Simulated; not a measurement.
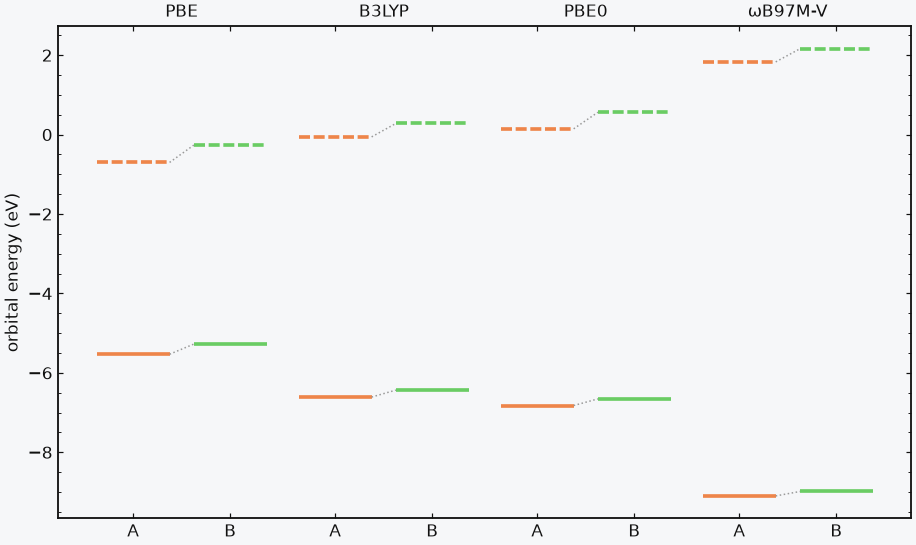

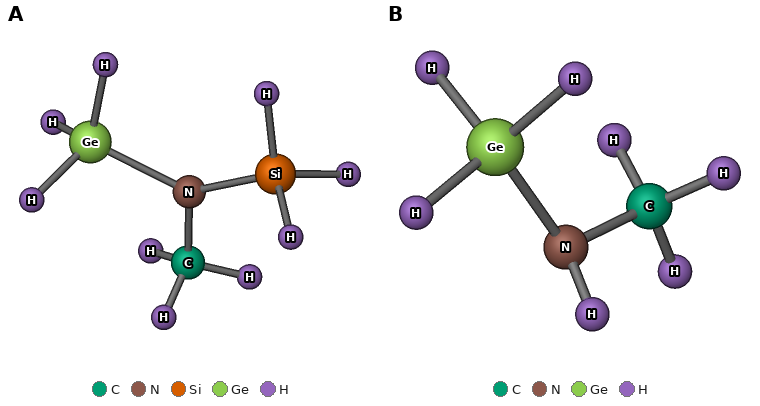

One change: A, CH₉GeNSi (SMILES C[N]([SiH3])[GeH3]), becomes B, CH₇GeN (SMILES C[NH][GeH3]). SiH₃ on N is replaced by H. HOMO (solid) and LUMO (dashed) computed in def2-TZVPP at PBE0-D4/def2-TZVP geometries, both minima by their frequencies, gas phase. Empty levels above zero depend strongly on the basis.

What does the change do to HOMO and LUMO?

Answer. PBE: the HOMO rises by 0.26 eV, the LUMO rises by 0.44 eV, and the separation goes from 4.83 to 5.01 eV. B3LYP: the HOMO rises by 0.18 eV, the LUMO rises by 0.34 eV, and the separation goes from 6.55 to 6.71 eV. PBE0: the HOMO rises by 0.17 eV, the LUMO rises by 0.42 eV, and the separation goes from 6.97 to 7.22 eV. ωB97M-V: the HOMO rises by 0.11 eV, the LUMO rises by 0.33 eV, and the separation goes from 10.93 to 11.15 eV.

Do the functionals agree on the effect?

Answer. They agree on the direction for both levels; the HOMO shift lies between 0.11 and 0.26 eV and the LUMO shift between 0.33 and 0.44 eV, while the separations themselves differ by up to 6.1 eV between functionals.
